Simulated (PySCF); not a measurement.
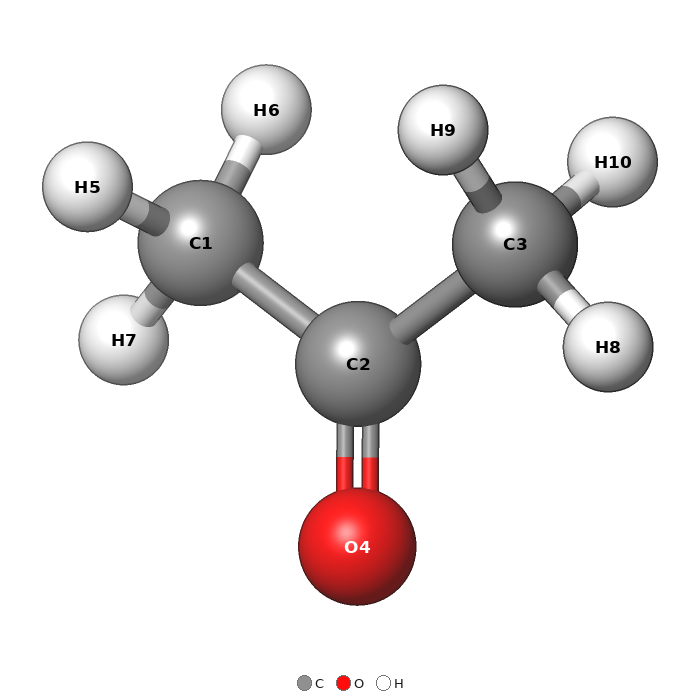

The geometry was computed by an optimisation with PBE0-D3(BJ)/def2-SVP. No frequency run is at hand to confirm it as a minimum.

List the bonds and their lengths.

| bond | length (Å) | order |
| --- | --- | --- |
| C1–C2 | 1.511 | single |
| C1–H5 | 1.103 | single |
| C1–H6 | 1.100 | single |
| C1–H7 | 1.097 | single |
| C2–C3 | 1.510 | single |
| C2–O4 | 1.207 | double |
| C3–H8 | 1.097 | single |
| C3–H9 | 1.101 | single |
| C3–H10 | 1.102 | single |

The PBE0-D3(BJ)/def2-SVP geometry optimisation behind this (10 atoms in its input) took 24 s of wall time on one thread of Intel Xeon Platinum 8175M, with a peak memory of 0.36 GiB. The host was shared with other jobs, which can slow a run.
